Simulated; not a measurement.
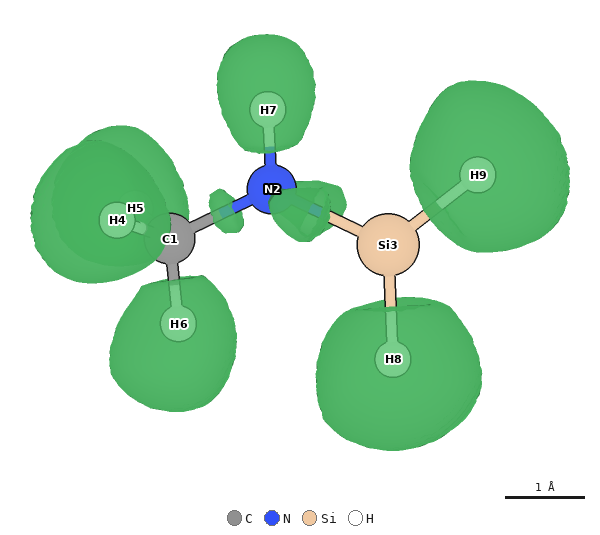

CH$_{6}$NSi (SMILES C[NH+]=[SiH2]) (charge +1). Isosurface of the ELF at 0.85 (green), seen across its widest extent. Core shells and regions of very low density are left out.

Theory: RKS r2SCAN-D4/def2-SVP.

```xyz
9

C    -0.3170    0.3478   -1.1649
N     0.3246    0.2256    0.1510
Si    1.8760    0.6029    0.5930
H    -0.6631   -0.6408   -1.5006
H    -1.1819    1.0236   -1.0929
H     0.3941    0.7492   -1.8986
H    -0.2995   -0.1470    0.8739
H     2.7646    1.1360   -0.4536
H     2.2429    0.3743    2.0005
```

Identify the bonds, lone pairs and shells in this picture.

Answer. The surface consists of one region between bonded C–N atoms (shared pairs), one region between bonded N–Si atoms (shared pairs) and six regions around hydrogen nuclei.

Values along some short contacts:
C–N (1.47 Å): the ELF peaks at about 0.95 between the atoms; a shared electron pair. Si–N (1.66 Å): the ELF peaks at about 0.90 between the atoms (a polar covalent bond).

Run time: the r2SCAN-D4/def2-SVP relaxation behind this (9 atoms in its input) took 60 s of wall time on one thread of Arm Neoverse V1, with a peak memory of 0.15 GiB. The host was shared with other jobs. The program was a development build.
